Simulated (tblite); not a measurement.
Si2PNH8: geometry relaxation (part 1 of 2)

- system: Si2PNH8, SMILES [SiH3]N([SiH3])P
- method: GFN2-xTB geometry optimisation, gas phase (tblite 0.8.0)

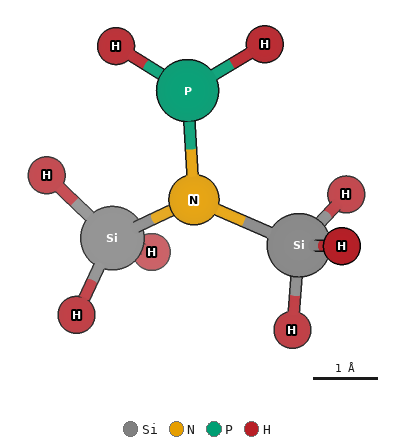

*The structure as given in the input (ball-and-stick view, seen at a tilt).*

Bond lengths as drawn: H–P 1.38 to 1.41 Å, H–Si 1.41 to 1.44 Å, N–P 1.76 Å and N–Si 1.80 to 1.85 Å.

## Input
```
{"job": {"kind": "relax", "xc": "GFN2-xTB", "basis": "xTB"}, "charge": 0, "multiplicity": 1}
Si     1.294984    -1.734969     1.121037
N      1.246282    -0.510009    -0.202563
Si     0.220454     0.982344     0.151483
P      1.149630    -1.098980    -1.853143
H      1.190761    -1.100411     2.379275
H      2.535855    -2.441059     1.057771
H      0.205134    -2.653998     0.955197
H     -0.921879     0.591605     0.920356
H     -0.201613     1.563251    -1.084484
H      0.997370     1.924009     0.862749
H      0.529982    -0.304872    -2.793651
H      0.917152    -2.483093    -2.003029
```

The first line tells a small driver script what to run in tblite; the rest is the geometry in Å.

Launch command:
```bash
OMP_NUM_THREADS=1 python <driver script> task.json out
```

## The program's output
```
step      E/eV     max force
  0    -352.45585    4.277
  1    -352.96063    4.068
  2    -353.68325    1.977
  3    -353.92104    1.825
  4    -354.04442    1.355
  5    -354.19258    0.837
  6    -354.23603    0.999
  7    -354.27820    0.577
  8    -354.29641    0.500
  9    -354.30958    0.375
 10    -354.32266    0.489
 11    -354.33691    0.365
 12    -354.34808    0.423
 13    -354.35664    0.286
 14    -354.36090    0.184
 15    -354.36383    0.147
 16    -354.36641    0.153
 17    -354.36874    0.142
 18    -354.37117    0.131
 19    -354.37382    0.155
 20    -354.37625    0.134
 21    -354.37797    0.113
 22    -354.37935    0.128
 23    -354.38122    0.134
 24    -354.38378    0.193
 25    -354.38610    0.161
 26    -354.38724    0.081
 27    -354.38763    0.047
 28    -354.38789    0.049
 29    -354.38836    0.087
 30    -354.38896    0.093
 31    -354.38940    0.061
 32    -354.38955    0.026
 33    -354.38961    0.025
 34    -354.38969    0.035
 35    -354.38984    0.052
 36    -354.39005    0.062
 37    -354.39024    0.044
 38    -354.39033    0.025
 39    -354.39040    0.026
 40    -354.39051    0.048
 41    -354.39079    0.083
 42    -354.39138    0.126
 43    -354.39240    0.161
 44    -354.39372    0.153
 45    -354.39518    0.082
 46    -354.39634    0.090
 47    -354.39766    0.136
 48    -354.39824    0.211
 49    -354.40214    0.195
 50    -354.40408    0.150
 51    -354.40601    0.085
 52    -354.40745    0.131
 53    -354.40868    0.191
 54    -354.41019    0.284
 55    -354.41348    0.179
 56    -354.41793    0.131
 57    -354.42050    0.348
 58    -354.42387    0.139
 59    -354.42595    0.113
 60    -354.42827    0.418
 61    -354.43153    0.169
 62    -354.43379    0.144
 63    -354.44178    0.294
 64    -354.44575    0.103
 65    -354.44728    0.135
 66    -354.44828    0.088
 67    -354.44968    0.082
 68    -354.45125    0.095
 69    -354.45254    0.141
 70    -354.45378    0.182
 71    -354.45518    0.082
 72    -354.45629    0.058
 73    -354.45786    0.094
 74    -354.45919    0.108
 75    -354.46082    0.096
 76    -354.46204    0.077
 77    -354.46280    0.073
 78    -354.46336    0.072
 79    -354.46411    0.078
 80    -354.46495    0.084
 81    -354.46571    0.098
 82    -354.46636    0.080
 83    -354.46702    0.083
 84    -354.46774    0.070
 85    -354.46846    0.085
 86    -354.46925    0.099
 87    -354.47018    0.100
 88    -354.47128    0.086
 89    -354.47236    0.065
 90    -354.47298    0.068
 91    -354.47330    0.056
 92    -354.47375    0.051
 93    -354.47438    0.058
 94    -354.47521    0.041
 95    -354.47580    0.040
 96    -354.47637    0.058
 97    -354.47688    0.077
 98    -354.47782    0.087
 99    -354.47912    0.070
100    -354.48025    0.045
101    -354.48078    0.041
102    -354.48106    0.065
103    -354.48105    0.057
104    -354.48157    0.058
105    -354.48187    0.063
106    -354.48247    0.031
107    -354.48260    0.022
108    -354.48271    0.028
109    -354.48279    0.036
110    -354.48298    0.044
111    -354.48325    0.052
112    -354.48364    0.056
113    -354.48403    0.053
114    -354.48437    0.061
115    -354.48467    0.053
116    -354.48500    0.042
117    -354.48536    0.044
118    -354.48570    0.048
119    -354.48597    0.052
120    -354.48627    0.052
121    -354.48680    0.076
122    -354.48786    0.105
123    -354.48930    0.145
124    -354.49073    0.119
125    -354.49231    0.089
126    -354.49326    0.075
127    -354.49370    0.081
128    -354.49441    0.081
129    -354.49637    0.111
130    -354.49740    0.072
131    -354.49810    0.056
132    -354.49833    0.044
133    -354.49852    0.028
134    -354.49859    0.025
135    -354.49867    0.020
136    -354.49874    0.022
137    -354.49879    0.025
138    -354.49883    0.024
139    -354.49887    0.021
140    -354.49893    0.019
141    -354.49900    0.025
142    -354.49905    0.018
143    -354.49907    0.010
144    -354.49908    0.011
145    -354.49909    0.010
146    -354.49910    0.007
```

## Trajectory as extended XYZ (Å, eV, eV/Å), 26 frames, from step=0 to step=146
```
12
Properties=species:S:1:pos:R:3:forces:R:3 step=0 energy=-352.45585
Si    1.2950   -1.7350    1.1210    0.0250   0.6090  -1.4790
N     1.2463   -0.5100   -0.2026   -2.1540   0.4110   0.5630
Si    0.2205    0.9823    0.1515    0.7340  -1.6870  -0.4080
P     1.1496   -1.0990   -1.8531    4.2310  -0.3040  -0.5430
H     1.1908   -1.1004    2.3793   -0.0990   0.6740   0.8240
H     2.5359   -2.4411    1.0578    0.6290  -0.2780  -0.2310
H     0.2051   -2.6540    0.9552   -0.5350  -0.4500  -0.0910
H    -0.9219    0.5916    0.9204   -0.6070  -0.1750   0.3370
H    -0.2016    1.5633   -1.0845   -0.1700   0.1790  -0.7230
H     0.9974    1.9240    0.8627    0.7450   0.5290   0.5540
H     0.5300   -0.3049   -2.7937   -1.4100  -0.3020   0.7380
H     0.9172   -2.4831   -2.0030   -1.3890   0.7920   0.4590
12
Properties=species:S:1:pos:R:3:forces:R:3 step=6 energy=-354.23603
Si    1.2881   -1.7216    1.0720   -0.0490   0.1550  -0.5080
N     1.0542   -0.5806   -0.2766   -0.4270   0.3980   0.8110
Si    0.2210    0.9526    0.1319    0.2970  -0.6810  -0.2170
P     1.5090   -1.0699   -1.8832   -0.1920  -0.0970   0.1900
H     1.1882   -1.0503    2.3689    0.0050   0.1430  -0.1800
H     2.5682   -2.4325    1.0053   -0.0280   0.1280  -0.1850
H     0.1831   -2.6766    0.9428   -0.0120  -0.0940   0.0140
H    -0.9502    0.5827    0.9337    0.0430   0.0160  -0.0220
H    -0.1959    1.5493   -1.1291    0.0110   0.0100  -0.1570
H     1.0510    1.9074    0.8802    0.0760  -0.2200  -0.0790
H     0.4673   -0.4261   -2.6047    0.1560  -0.0550   0.2580
H     0.7803   -2.3005   -1.9302    0.1190   0.2980   0.0750
12
Properties=species:S:1:pos:R:3:forces:R:3 step=12 energy=-354.34808
Si    1.2682   -1.7407    1.0492   -0.0120  -0.0700   0.1390
N     0.9932   -0.5801   -0.2209   -0.0800   0.0000   0.0610
Si    0.2048    0.9351    0.1080   -0.0590   0.1010   0.0540
P     1.5194   -1.0504   -1.7862   -0.0590  -0.0570  -0.4150
H     1.1905   -1.0034    2.2999   -0.0160   0.0520   0.0910
H     2.5700   -2.3868    0.9183    0.0380   0.0100  -0.1420
H     0.1803   -2.7156    0.9410    0.0000  -0.1130   0.0200
H    -0.9484    0.5885    0.9263   -0.1780   0.0350   0.0520
H    -0.1787    1.5292   -1.1678   -0.0020  -0.0130  -0.0760
H     1.0883    1.8271    0.8494    0.1270   0.0460   0.0180
H     0.4921   -0.4151   -2.5246    0.1900   0.0360   0.1120
H     0.7843   -2.2540   -1.8816    0.0510  -0.0270   0.0870
12
Properties=species:S:1:pos:R:3:forces:R:3 step=18 energy=-354.37117
Si    1.2580   -1.7454    1.0569    0.0050  -0.0470   0.0810
N     0.9631   -0.5900   -0.2160   -0.0320  -0.0340   0.0030
Si    0.1929    0.9360    0.1157   -0.0530   0.1200   0.0060
P     1.5219   -1.0580   -1.7851    0.0520   0.0740   0.0460
H     1.1866   -0.9875    2.3061    0.0020  -0.0980  -0.0510
H     2.5690   -2.3664    0.8527   -0.0440   0.0370  -0.0270
H     0.1920   -2.7576    0.9552    0.0880   0.0260   0.0560
H    -0.9885    0.6159    0.9272    0.0610   0.0900  -0.0630
H    -0.1722    1.5153   -1.1837    0.0180  -0.0380   0.0960
H     1.1241    1.8135    0.8376   -0.0670  -0.0510  -0.0520
H     0.5219   -0.3822   -2.5015    0.0300  -0.0310  -0.0450
H     0.7954   -2.2597   -1.8541   -0.0610  -0.0460  -0.0510
12
Properties=species:S:1:pos:R:3:forces:R:3 step=24 energy=-354.38378
Si    1.2564   -1.7542    1.0676   -0.0110   0.0280  -0.0950
N     0.9095   -0.6044   -0.2008    0.0110  -0.0430  -0.1000
Si    0.1818    0.9471    0.1203    0.0160  -0.0880  -0.0710
P     1.5284   -1.0595   -1.7595   -0.0360  -0.0520   0.1820
H     1.1847   -1.0194    2.3204    0.0250   0.0030   0.0750
H     2.5650   -2.3385    0.7891    0.0720  -0.0030   0.0270
H     0.2305   -2.7976    1.0010   -0.0470  -0.0570   0.0150
H    -1.0139    0.6867    0.9144   -0.0430   0.0080   0.0660
H    -0.1694    1.5054   -1.1810   -0.0140   0.0550  -0.0780
H     1.1344    1.8028    0.8197    0.0390   0.0640   0.0500
H     0.5666   -0.3750   -2.5120   -0.0300   0.0270  -0.0390
H     0.7900   -2.2594   -1.8682    0.0160   0.0560  -0.0320
12
Properties=species:S:1:pos:R:3:forces:R:3 step=30 energy=-354.38896
Si    1.2537   -1.7605    1.0650    0.0120  -0.0180   0.0290
N     0.8780   -0.6173   -0.2028   -0.0450   0.0200   0.0760
Si    0.1754    0.9482    0.1103   -0.0010   0.0200   0.0240
P     1.5280   -1.0655   -1.7396   -0.0040  -0.0040  -0.0930
H     1.1967   -1.0406    2.3321    0.0080  -0.0020  -0.0080
H     2.5761   -2.3227    0.7827   -0.0080   0.0150   0.0190
H     0.2390   -2.8208    1.0200    0.0050   0.0000  -0.0130
H    -1.0194    0.7158    0.9226    0.0180  -0.0070  -0.0040
H    -0.1679    1.5151   -1.1943    0.0040  -0.0010  -0.0030
H     1.1335    1.8051    0.8155   -0.0140  -0.0140  -0.0250
H     0.5879   -0.3689   -2.5180    0.0380   0.0000   0.0100
H     0.7830   -2.2540   -1.8826   -0.0130  -0.0100  -0.0130
12
Properties=species:S:1:pos:R:3:forces:R:3 step=36 energy=-354.39005
Si    1.2527   -1.7632    1.0706   -0.0080   0.0090  -0.0120
N     0.8619   -0.6240   -0.1982    0.0250  -0.0190  -0.0530
Si    0.1730    0.9484    0.1106   -0.0020  -0.0060  -0.0150
P     1.5245   -1.0699   -1.7381    0.0010  -0.0020   0.0530
H     1.2023   -1.0444    2.3382   -0.0120   0.0000  -0.0010
H     2.5800   -2.3124    0.7904    0.0060   0.0020   0.0080
H     0.2447   -2.8293    1.0183    0.0090   0.0000   0.0040
H    -1.0184    0.7201    0.9263   -0.0030  -0.0020   0.0080
H    -0.1655    1.5151   -1.1961   -0.0050  -0.0100   0.0060
H     1.1345    1.8066    0.8054    0.0110   0.0030   0.0000
H     0.6021   -0.3606   -2.5213   -0.0060   0.0190   0.0020
H     0.7723   -2.2525   -1.8951   -0.0170   0.0050  -0.0010
12
Properties=species:S:1:pos:R:3:forces:R:3 step=42 energy=-354.39138
Si    1.2518   -1.7615    1.0721    0.0230  -0.0150   0.0260
N     0.8530   -0.6336   -0.2033   -0.0180   0.0450   0.1110
Si    0.1721    0.9424    0.1080    0.0100   0.0010   0.0210
P     1.5221   -1.0828   -1.7294   -0.0060  -0.0170  -0.1240
H     1.1880   -1.0426    2.3388   -0.0240   0.0090   0.0020
H     2.5896   -2.2937    0.8108    0.0100   0.0010  -0.0060
H     0.2608   -2.8410    1.0166   -0.0110  -0.0160   0.0010
H    -1.0127    0.7173    0.9366    0.0260   0.0080  -0.0080
H    -0.1727    1.5014   -1.1989   -0.0210   0.0050  -0.0120
H     1.1475    1.8018    0.7860   -0.0200  -0.0170  -0.0080
H     0.6291   -0.3328   -2.5132    0.0400  -0.0160  -0.0020
H     0.7355   -2.2410   -1.9130   -0.0070   0.0140  -0.0010
12
Properties=species:S:1:pos:R:3:forces:R:3 step=48 energy=-354.39824
Si    1.2746   -1.7655    1.1132   -0.0460  -0.0340  -0.0080
N     0.8403   -0.6814   -0.1943    0.1470  -0.0810  -0.1240
Si    0.1790    0.9073    0.0936   -0.0110  -0.0340  -0.0520
P     1.4758   -1.1889   -1.7259   -0.2050   0.0370   0.0330
H     1.0319   -1.0386    2.3573    0.0320  -0.0170  -0.0280
H     2.6756   -2.1726    0.9593   -0.0910   0.0390  -0.0100
H     0.3796   -2.9270    1.0228    0.0510   0.0040  -0.0180
H    -0.9478    0.7174    1.0031    0.0110   0.0270   0.0230
H    -0.2675    1.4038   -1.2100    0.0000   0.0190   0.0250
H     1.2188    1.7733    0.6565   -0.0460   0.0230   0.0030
H     0.8560   -0.1805   -2.4938    0.0810  -0.1330   0.0570
H     0.4478   -2.1133   -2.0709    0.0780   0.1500   0.1000
12
Properties=species:S:1:pos:R:3:forces:R:3 step=54 energy=-354.41019
Si    1.2784   -1.7818    1.1423    0.0180   0.0210  -0.0290
N     0.8809   -0.7265   -0.1976   -0.0960   0.1800   0.1310
Si    0.1842    0.8549    0.0597    0.0180   0.1270   0.0790
P     1.4158   -1.2899   -1.7267   -0.2020   0.0220  -0.1970
H     0.9078   -1.0426    2.3443    0.0200  -0.0310   0.0300
H     2.7096   -2.0581    1.0665    0.0400  -0.0450   0.0150
H     0.4921   -3.0103    1.0190   -0.0070  -0.0360  -0.0270
H    -0.8699    0.7338    1.0645   -0.0140  -0.0630  -0.0370
H    -0.3581    1.3346   -1.2126    0.0210  -0.0530   0.0020
H     1.2391    1.7510    0.5512   -0.0280  -0.0120  -0.0600
H     1.0834   -0.1244   -2.4554    0.1070  -0.1750   0.0520
H     0.2008   -1.9068   -2.1441    0.1230   0.0650   0.0410
12
Properties=species:S:1:pos:R:3:forces:R:3 step=60 energy=-354.42827
Si    1.2769   -1.7907    1.1433    0.0920   0.0120   0.1770
N     0.8764   -0.7155   -0.1832   -0.0180  -0.1170   0.1170
Si    0.1747    0.8658    0.0594    0.0020  -0.0450  -0.0490
P     1.3248   -1.3784   -1.6992   -0.3190   0.1510  -0.2230
H     0.8579   -1.0852    2.3591   -0.0060  -0.0980  -0.0900
H     2.7280   -1.9881    1.1388   -0.0170  -0.0180  -0.0340
H     0.5953   -3.0840    0.9900   -0.0030   0.1330  -0.0420
H    -0.8417    0.7301    1.1011    0.0140   0.0170  -0.0360
H    -0.4075    1.2711   -1.2171   -0.0410   0.0130  -0.0410
H     1.2500    1.7784    0.4505    0.0020   0.0390   0.0160
H     1.3137   -0.1707   -2.4406    0.0360  -0.1720   0.0980
H     0.0156   -1.6990   -2.1909    0.2590   0.0840   0.1070
```
